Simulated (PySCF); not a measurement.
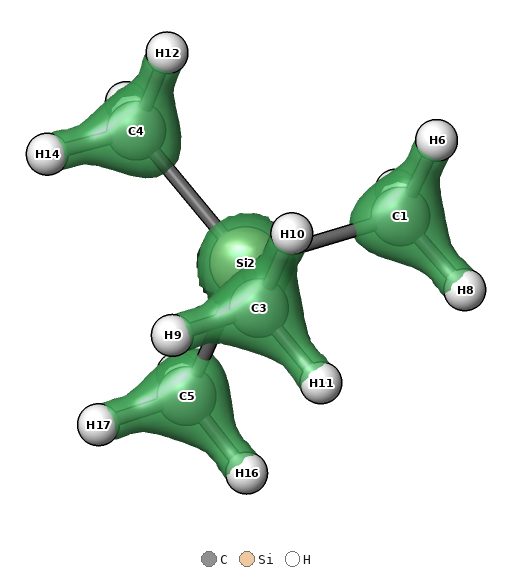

*C₄H₁₂Si (SMILES C[Si](C)(C)C). Isosurface of the electron density at 1.5 e/Å³ (green), seen from one side.*

Geometry: GFN2-xTB.

The calculation used PBE/pcSseg-1 Si:us-pcSseg-1, SCF density, gas phase, X2C in PySCF 2.14.0.

```xyz
17

C    -0.4066   -1.2134   -1.4194
Si   -0.0012   -0.0007   -0.0018
C     0.0081    1.7855   -0.6754
C    -1.3198   -0.1549    1.3703
C     1.7161   -0.4155    0.7216
H    -1.3797   -1.0036   -1.8532
H    -0.4187   -2.2416   -1.0702
H     0.3270   -1.1480   -2.2173
H     0.2425    2.5019    0.1064
H    -0.9581    2.0579   -1.0892
H     0.7465    1.9077   -1.4621
H    -2.3121    0.0753    0.9941
H    -1.3509   -1.1605    1.7791
H    -1.1170    0.5258    2.1917
H     1.7463   -1.4264    1.1171
H     2.4931   -0.3368   -0.0328
H     1.9775    0.2592    1.5312
```

### How is the density connected at this value?

At this value the surface falls into five separate pieces. It bridges the sampled C–H (1.09 Å) contacts, where the density stays above the isovalue. It is pinched off along the sampled C–Si (1.91 Å) contacts. On the grid the lowest density along these lines, outside the cores, is 0.76 e/Å³ (C–Si, 1.91 Å) and 1.8 e/Å³ (C–H, 1.09 Å).

Cost: the PBE/pcSseg-1 Si:us-pcSseg-1 NMR shielding run behind this (17 atoms in its input) took 48 s of wall time on one thread of Intel Xeon Platinum 8488C, with a peak memory of 1 GiB. The host was shared with other jobs.
